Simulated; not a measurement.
## Single-point calculation of Rb2Ge5

Rb2Ge5 (P6/mmm, 7 atoms in the cell), computed with DFT PBE, scalar-relativistic, plane waves, PAW, no spin polarisation.

The structure was made by a generator, so it may or may not be a known phase. Figures and captions count atoms from 1; the log counts them from 0 in places.

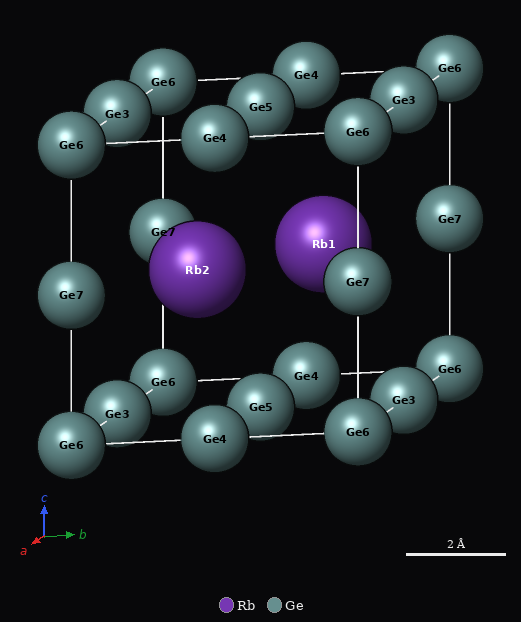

Fig. 1: The structure (spheres-only view of the cell of the calculation, seen slightly off an axis; atoms are numbered from 1 in the order of the input).

**Input**
```yaml
crystal:
  lattice:
    - [5.9537836558, 0.0, 0.0]
    - [-2.9768918279, 5.1561278945, 0.0]
    - [0.0, 0.0, 6.2716170475]
  atoms:
    - { symbol: Rb, position: [0.3333333333, 0.6666666667, 0.5] }
    - { symbol: Rb, position: [0.6666666667, 0.3333333333, 0.5] }
    - { symbol: Ge, position: [0.5, 0.0, 0.0] }
    - { symbol: Ge, position: [1.0, 0.5, 0.0] }
    - { symbol: Ge, position: [0.5, 0.5, 0.0] }
    - { symbol: Ge, position: [0.0, 0.0, 0.0] }
    - { symbol: Ge, position: [0.0, 0.0, 0.5] }
basis:
  ecutwfc: 420
kpoints:
  mp_grid: { grid: [6, 6, 4] }
hamiltonian:
  xc: pbe
scf:
  occupations: { method: gaussian, width: 0.1 }
output:
  forces: true
  stress: true
  eigenvalues: true
```

Run on 1 thread of Intel Xeon (Granite Rapids), 64 GiB of memory available, shared host.

Command:
```bash
dft run input.yaml --threads 1 --pin off --max-ram 2048MiB --backend cpu --events-out ev --progress --plain --runs-dir out
```

**The program's output**
```
Engine: dft, x86_64-unknown-linux-gnu
Pseudopotentials: kind: paw
Pseudopotential: Rb, paw, valence charge 9, recommended cutoff 420 eV (normal), Rb.paw
Pseudopotential: Ge, paw, valence charge 14, recommended cutoff 420 eV (normal), Ge.paw
Functional definition: PBE
  parameter kappa = 0.804
  parameter beta = 0.06672455060314922
  exchange = pbe_x(kappa = kappa, mu = beta*pi^2/3)
  correlation = pbe_c(beta = beta)
Crystal: 7 atoms, lattice volume = 192.529 Å³
Basis set: ecut = 420 eV, 3777 PW (Γ), exchange–correlation on 80×80×90 points (8 copies of the dense FFT grid, shifted against one another)
Bands: 53, of which v1, the nominal top of the filled ones, is band 44 counted from 1 (43 counted from 0)
Symmetry: 24 space group operations
Space group: P6/mmm (ITA 191), of the structure as read, at distance tolerance 5.8e-5 Å
k-points: 21 of 144
Non-local potential: Rb, projectors of the file, l = 0: 3, l = 1: 2, l = 2: 2
Non-local potential: Ge, projectors of the file, l = 0: 2, l = 1: 2, l = 2: 3, l = 3: 1
PAW form: soft (Blöchl's): semilocal exchange-correlation on the pseudo side does not see the compensation charge
PAW one-centre angular grid: Rb, 110 points (default); XC on 64 Gauss nodes
PAW one-centre angular grid: Ge, 590 points (default); XC on 64 Gauss nodes
Initial density: superposition of atomic densities (neutral atoms: chi_scale 0, normalization atom), corrected by the library's trained network
Initial wavefunctions: pseudopotential atomic-orbital guess
Functional: x = pbe(κ = 0.804, μ = 0.2195149727645171), c = pbe(β = 0.06672455060314922)
SCF iter   1: F=—  HF=-28006.495001 eV  |F-HF|=—  |Δ(HF+E_count)|=         —  Δρ=3.86e-3  dr2=1.43e-1  ethr=1.77e-3  ⟨swp⟩=8.6  Hψ=4206  notcnv=0  defer=1
preconditioner: auto → Kerker (q_TF=auto, 2.395 Å⁻¹)  [metal: Δε(μ)=0.066 eV  Ē_g=9.323 eV  σ=0.100 eV  W_gap=0.35  n_scr=52 (ndim 8)  ℏωp=15.6 eV  f_vac=0.000  D(μ)=3.11/eV (n_scr^D=20)]
SCF iter   2: F=—  HF=-28006.477859 eV  |F-HF|=—  |Δ(HF+E_count)|=   1.71e-2  Δρ=1.87e-3  dr2=2.45e-2  ethr=1.63e-4  ⟨swp⟩=1.0  Hψ=1281  notcnv=0  defer=3
SCF iter   3: F=—  HF=-28006.474097 eV  |F-HF|=—  |Δ(HF+E_count)|=   3.76e-3  Δρ=6.87e-4  dr2=1.88e-3  ethr=2.79e-5  ⟨swp⟩=2.0  Hψ=1133  notcnv=0  defer=3
SCF iter   4: F=—  HF=-28006.473673 eV  |F-HF|=—  |Δ(HF+E_count)|=   4.24e-4  Δρ=3.04e-4  dr2=3.61e-4  ethr=2.14e-6  ⟨swp⟩=2.0  Hψ=1821  notcnv=0  defer=3
SCF iter   5: F=—  HF=-28006.473561 eV  |F-HF|=—  |Δ(HF+E_count)|=   1.12e-4  Δρ=1.03e-4  dr2=8.03e-5  ethr=4.11e-7  ⟨swp⟩=2.0  Hψ=1830  notcnv=0  defer=3
SCF iter   6: F=—  HF=-28006.473457 eV  |F-HF|=—  |Δ(HF+E_count)|=   1.05e-4  Δρ=4.13e-5  dr2=1.10e-5  ethr=9.12e-8  ⟨swp⟩=2.0  Hψ=1223  notcnv=0  defer=3
SCF iter   7: F=—  HF=-28006.473454 eV  |F-HF|=—  |Δ(HF+E_count)|=   2.02e-6  Δρ=2.10e-5  dr2=1.47e-6  ethr=1.25e-8  ⟨swp⟩=2.0  Hψ=1835  notcnv=0  defer=4
SCF iter   8: F=—  HF=-28006.473454 eV  |F-HF|=—  |Δ(HF+E_count)|=   7.53e-7  Δρ=9.51e-6  dr2=4.15e-7  ethr=1.67e-9  ⟨swp⟩=2.0  Hψ=1932  notcnv=0  defer=4
SCF iter   9: F=-28006.473454 eV  HF=-28006.473454 eV  |F-HF|=2.43e-9  |Δ(HF+E_count)|=   5.05e-8  Δρ=2.42e-6  dr2=2.18e-8  ethr=1.14e-10  ⟨swp⟩=8.6  Hψ=5218  notcnv=0
SCF 1 converged in 9 iterations: F = -28006.473454 eV  dr2 = 2.18e-8
  greatest PAW one-centre occupation: 0.998 electrons in one spin orbital (limit 2), on the Ge atom at site 5 (counted from 0), in its partial waves of l = 2
```

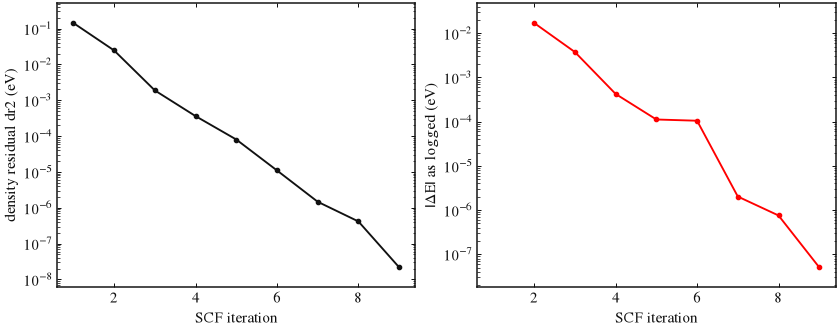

Fig. 2: Convergence of the self-consistent field: density residual dr2 and size of the energy change against the SCF iteration. The residual falls at every step.

```
SCF converged after 9 iterations
Free energy (F): -28006.473454 eV
Harris-Foulkes:  -28006.473454 eV  (|F-HF|=2.43e-9)
Internal energy: -28006.457063 eV  (E = F + TS)
E sigma→0 (E₀):  -28006.465258 eV
Entropy (-TS):   -0.016391 eV (-2.342 meV/atom)
Fermi energy:    7.279299 eV
--- Per-component energies (eV) ---
  E_band       = -927.382125
  E_kinetic    = 933.063679
  E_local      = -13918.622175  (includes V_loc(G=0)·N_el)
  E_nonlocal   = 2420.256942
  E_hartree    = 5915.944478
  E_xc         = -635.794330
  E_vxc        = -591.762523  (∫ρ·V_xc dr)
  E_paw        = -15315.483041  (= ΣΔE_a)
  E_vpaw       = -1602.206421  (= ΣTr[D̂ρ^β])
  E_aug_tail   = 0.001562  (compensation charges beyond the density's cutoff)
  E_ewald      = -7405.824177
  E_smearing   = -0.016391  (= −TS)
  E_closure    = 0.000000  (closes the sum)
  Σ components = -28006.473454   (vs F -28006.473454, Δ=0.00e0)
--- Forces (eV/Å), atoms counted from 1 ---
  atom   1  Rb     0.00000000     0.00000000     0.00000000
  atom   2  Rb     0.00000000    -0.00000000    -0.00000000
  atom   3  Ge     0.00000000    -0.00000000     0.00000000
  atom   4  Ge     0.00000000     0.00000000     0.00000000
  atom   5  Ge     0.00000000     0.00000000     0.00000000
  atom   6  Ge     0.00000000     0.00000000     0.00000000
  atom   7  Ge     0.00000000     0.00000000     0.00000000
  max |Σ_I F_I| component: 1.30e-16 eV/Å
--- Stress (GPa, compression-positive) ---
        0.774928      -0.000000      -0.000000
        0.000000       0.774928      -0.000000
       -0.000000      -0.000000      -0.757387
  P = ⅓ Tr σ = 0.2642 GPa (2.642 kbar)
--- Band table (eV; the first three rows and the last of 21) ---
  k-point 0: bands = ["-20.2020", "-19.9907", "-17.3005", "-17.2985", "-17.2985", "-17.2690", "-17.2690", "-17.2572", "-17.2390", "-17.2390", "-17.2305", "-17.2124", "-17.2123", "-17.2123", "-17.1991", "-17.1894", "-17.1894", "-17.1887", "-17.1887", "-17.1706", "-17.1533", "-17.1533", "-17.1523", "-17.1523", "-17.1395", "-17.0922", "-17.0922", "-4.7697", "-4.7697", "-4.4328", "-4.0748", "-3.9545", "-3.9545", "-3.4814", "-0.4415", "1.0785", "1.0785", "1.4607", "3.5233", "3.6260", "3.6260", "4.3080", "7.2963", "7.2963", "7.4231", "7.7553", "7.7553", "10.4433", "10.9469", "10.9469", "12.2539", "12.2540", "12.2795"]
  k-point 1: bands = ["-20.2018", "-19.9908", "-17.2984", "-17.2984", "-17.2983", "-17.2686", "-17.2686", "-17.2572", "-17.2390", "-17.2390", "-17.2302", "-17.2123", "-17.2123", "-17.2099", "-17.1991", "-17.1894", "-17.1894", "-17.1887", "-17.1887", "-17.1756", "-17.1537", "-17.1537", "-17.1523", "-17.1523", "-17.1395", "-17.0922", "-17.0922", "-4.7659", "-4.7659", "-4.6096", "-4.0885", "-3.9532", "-3.9532", "-3.1948", "-0.4590", "1.0326", "1.0326", "1.1642", "3.6477", "3.6498", "3.6498", "4.7804", "7.0473", "7.0473", "7.1991", "8.0585", "8.0585", "10.8782", "11.1964", "11.7624", "11.7624", "11.9771", "12.1941"]
  k-point 2: bands = ["-20.2015", "-19.9909", "-17.2984", "-17.2984", "-17.2960", "-17.2683", "-17.2683", "-17.2572", "-17.2390", "-17.2390", "-17.2298", "-17.2123", "-17.2123", "-17.2061", "-17.1991", "-17.1894", "-17.1894", "-17.1887", "-17.1887", "-17.1819", "-17.1540", "-17.1540", "-17.1523", "-17.1523", "-17.1395", "-17.0922", "-17.0922", "-4.7620", "-4.7620", "-4.7370", "-4.1020", "-3.9519", "-3.9519", "-2.9391", "-0.5339", "0.9880", "0.9880", "0.9975", "3.6747", "3.6747", "3.7800", "4.9040", "6.8381", "6.8381", "8.1575", "8.4224", "8.4224", "8.8664", "11.2153", "11.7050", "12.0917", "12.0917", "12.2710"]
  k-point 20: bands = ["-20.0974", "-20.0974", "-17.2764", "-17.2751", "-17.2751", "-17.2628", "-17.2628", "-17.2308", "-17.2287", "-17.2287", "-17.2148", "-17.2147", "-17.2147", "-17.2073", "-17.2037", "-17.2037", "-17.2023", "-17.2023", "-17.1935", "-17.1823", "-17.1783", "-17.1783", "-17.1713", "-17.1540", "-17.1540", "-17.0918", "-17.0918", "-4.9952", "-4.3757", "-4.3757", "-4.3612", "-4.3612", "-3.7622", "-1.6336", "-1.3664", "-1.3664", "-0.2077", "1.9363", "5.5902", "5.5902", "5.6064", "5.6064", "7.3287", "7.8335", "7.8335", "7.9036", "8.9887", "8.9887", "9.0737", "9.4689", "10.7920", "11.0083", "11.0083"]
```

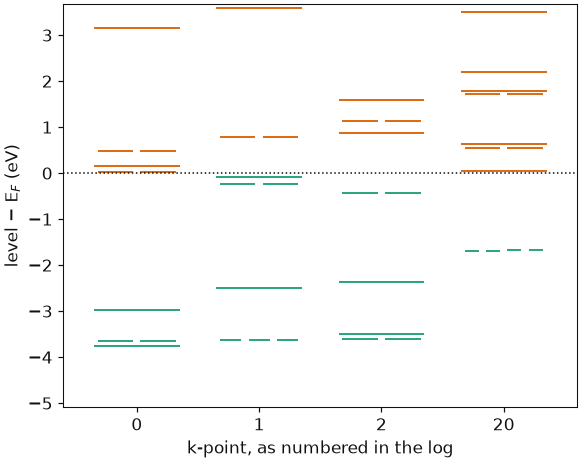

Fig. 3: Kohn–Sham levels near the Fermi level (dotted) at the few k-points that the log prints; levels within 0.02 eV of each other stand side by side. The system is metallic on the full mesh.

**Key numbers**

```csv
quantity,value
outcome,converged
space group (tolerance 0.01 Å),P6/mmm (191)
electrons treated,88
free energy,−28006.4735 eV
Fermi energy,7.279 eV
gap on the k-point mesh,none (metallic)
pressure,0.26 GPa
largest force (length of the vector),under 0.001 eV/Å
wall time,6.8 s
peak memory,0.54 GiB
```
